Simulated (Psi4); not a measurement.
# r2SCAN/def2-QZVP (density fitting, core potential, sweep point 5) run of CdH2O2 (Cd(OH)2)

Aim: the energy change on altering one bond length of CdH2O2 (Cd(OH)2) at r2SCAN/def2-QZVP (density fitting, core potential, sweep point 5), from 2 runs. Input form: a Python script.

The results are computed with Psi4 1.11.

**1. Starting point**

CdH2O2 has 5 atoms, charge 0, and is taken as a singlet. SMILES: `[OH][Cd][OH]`. The shape comes from GFN1-xTB, which is rough for such elements, and wasn't checked as a minimum.

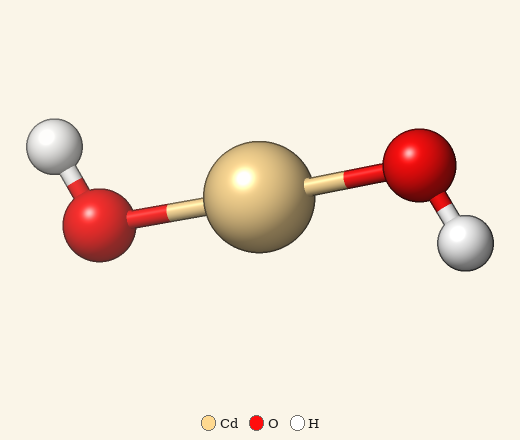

The structure, seen from a chosen angle (cadmium orange, oxygen red, hydrogen white).

**2. A single-point energy at r2SCAN/def2-QZVP (density fitting, core potential, sweep point 5)**

Input file job.py:

```python
import psi4

psi4.set_memory('1600 MB')
psi4.set_num_threads(1)
psi4.core.set_output_file('run.log', False)

mol = psi4.geometry("""
0 1
Cd     0.014030    -0.008910     0.004050
O      0.012050     0.026000     1.916220
H     -0.384340     0.844150     2.224620
O     -0.022050    -0.026980    -1.908260
H      0.380310    -0.834250    -2.236630
symmetry c1
""")

psi4.set_options(dict(puream=True, scf_type='df', dft_radial_points=99, dft_spherical_points=590))

result = psi4.energy('r2scan/def2-QZVP')
print('E =', round(result, 9))
```

Started as:

```bash
$ python job.py
```

run.log, cut to the lines that bear on the results:

```text
[...]
    !!!  WARNING: ECP capability is in beta. Please check occupations closely.  !!!
[...]
  Running in c1 symmetry.
[...]
  Nuclear repulsion =  117.082884707559430
[...]
  Multiplicity = 1
[...]
  Nalpha       = 19
  Nbeta        = 19
[...]
    Number of basis functions: 246
[...]
   @DF-RKS iter   1:  -318.88433784661220   -4.36636e-01   5.18407e-03 ADIIS/DIIS
[...]
   @DF-RKS iter  10:  -319.49098809459673   -2.82753e-08   4.51491e-07 DIIS
[...]
    Orbital Energies [Eh]
    ---------------------
    Doubly Occupied:
       1A    -18.934286     2A    -18.934054     3A     -4.125443
       4A     -2.640391     5A     -2.637909     6A     -2.634865
       7A     -0.926798     8A     -0.913987     9A     -0.531555
      10A     -0.495301    11A     -0.492562    12A     -0.489541
      13A     -0.489468    14A     -0.416454    15A     -0.373178
      16A     -0.291677    17A     -0.285982    18A     -0.269720
      19A     -0.242891
[...]
  @DF-RKS Final Energy:  -319.49098809459673
   => Energetics <=
    Nuclear Repulsion Energy =            117.0828847075594297
    One-Electron Energy =                -739.5417368281974859
    Two-Electron Energy =                 336.3925426026684704
    DFT Exchange-Correlation Energy =     -33.4246785766271302
    Empirical Dispersion Energy =           0.0000000000000000
    VV10 Nonlocal Energy =                  0.0000000000000000
    Total Energy =                       -319.4909880945967302
[...]
 Multipole Moments:
 ------------------------------------------------------------------------------------
     Multipole            Electronic (a.u.)      Nuclear  (a.u.)        Total (a.u.)
 ------------------------------------------------------------------------------------
 L = 1.  Multiply by 2.5417464519 to convert [e a0] to [Debye]
 Dipole X            :          0.3515416           -0.3247681            0.0267735
 Dipole Y            :         -0.1696442            0.1626325           -0.0070117
 Dipole Z            :          0.0168466           -0.0291919           -0.0123453
 Magnitude           :                                                    0.0303050
[...]
```

Standard output:

```text
E = -319.490988095
```

Wall time 2.7 min (1 thread of Intel Xeon Platinum 8259CL at 2.50GHz (Skylake/Cascade Lake), shared host); peak memory 1.3 GiB.

**3. The distorted shape at the same level**

Input file job.py:

```python
import psi4

psi4.set_memory('1600 MB')
psi4.set_num_threads(1)
psi4.core.set_output_file('output.dat', False)

geom = psi4.geometry("""
0 1
Cd     0.015614    -0.036838    -1.525705
O      0.012050     0.026000     1.916220
H     -0.384340     0.844150     2.224620
O     -0.020466    -0.054908    -3.438015
H      0.381894    -0.862178    -3.766385
units angstrom
symmetry c1
""")

psi4.set_options({
    'basis': 'def2-QZVP',
    'puream': True,
    'scf_type': 'df',
    'dft_radial_points': 99,
    'dft_spherical_points': 590,
})

e_tot, wfn = psi4.energy('r2scan', molecule=geom, return_wfn=True)
print(f'total energy {e_tot:.8f} hartree = {e_tot * 27.211386:.5f} eV')
```

Started as:

```bash
$ python job.py
```

output.dat, cut to the lines that bear on the results:

```text
[...]
    !!!  WARNING: ECP capability is in beta. Please check occupations closely.  !!!
[...]
  Running in c1 symmetry.
[...]
  Nuclear repulsion =   92.674452381686635
[...]
  Multiplicity = 1
[...]
  Nalpha       = 19
  Nbeta        = 19
[...]
    Number of basis functions: 246
[...]
   @DF-RKS iter   1:  -318.61844248398484   -3.63842e-01   5.39545e-03 DIIS/ADIIS
[...]
   @DF-RKS iter  17:  -319.36436125078495   -5.74069e-07   1.79678e-07 DIIS
[...]
    Orbital Energies [Eh]
    ---------------------
    Doubly Occupied:
       1A    -18.972164     2A    -18.902635     3A     -4.166502
       4A     -2.681113     5A     -2.679828     6A     -2.676267
       7A     -0.956807     8A     -0.851595     9A     -0.553201
      10A     -0.531524    11A     -0.530859    12A     -0.530718
      13A     -0.529954    14A     -0.424928    15A     -0.340367
      16A     -0.327143    17A     -0.291620    18A     -0.223454
      19A     -0.199610
[...]
  @DF-RKS Final Energy:  -319.36436125078495
   => Energetics <=
    Nuclear Repulsion Energy =             92.6744523816866348
    One-Electron Energy =                -690.0699980311634363
    Two-Electron Energy =                 311.3182379824445434
    DFT Exchange-Correlation Energy =     -33.2870535837526589
    Empirical Dispersion Energy =           0.0000000000000000
    VV10 Nonlocal Energy =                  0.0000000000000000
    Total Energy =                       -319.3643612507849525
[...]
 Multipole Moments:
 ------------------------------------------------------------------------------------
     Multipole            Electronic (a.u.)      Nuclear  (a.u.)        Total (a.u.)
 ------------------------------------------------------------------------------------
 L = 1.  Multiply by 2.5417464519 to convert [e a0] to [Debye]
 Dipole X            :          0.3620728           -0.3386324            0.0234405
 Dipole Y            :         -0.4383650            0.4070785           -0.0312865
 Dipole Z            :        -14.9004503           13.3603289           -1.5401214
 Magnitude           :                                                    1.5406174
[...]
```

The script printed:

```text
total energy -319.36436125 hartree = -8690.34691 eV
```

Wall time 3.2 min (1 thread of Intel Xeon Platinum 8259CL at 2.50GHz (Skylake/Cascade Lake), shared host); peak memory 1.3 GiB.

**4. Outcome**

At r2SCAN/def2-QZVP (density fitting, core potential, sweep point 5):

| quantity | value |
| --- | --- |
| first shape: total energy | -319.49099 Eh |
| first shape: dipole moment | 0.08 D |
| first shape: HOMO energy | -6.61 eV |
| first shape: LUMO energy | -1.78 eV |
| first shape: HOMO–LUMO gap | 4.83 eV |
| distorted shape: total energy | -319.36436 Eh |
| distorted shape: dipole moment | 3.92 D |
| distorted shape: HOMO energy | -5.43 eV |
| distorted shape: LUMO energy | -4.90 eV |
| distorted shape: HOMO–LUMO gap | 0.53 eV |
| energy change with the Cd1–O2 bond stretched from 1.912 to 3.443 Å | 3.446 eV |

**Reading.** One bond (distorted shape) is far stretched, which a spin-restricted single reference describes badly; a broken-symmetry solution may lie lower. With the Cd1–O2 bond stretched from 1.912 to 3.443 Å the energy rises by 3.45 eV (332 kJ/mol). The first shape isn't relaxed at this level, so the change isn't measured from a minimum. A restricted reference can't describe the breaking bond well at this length.
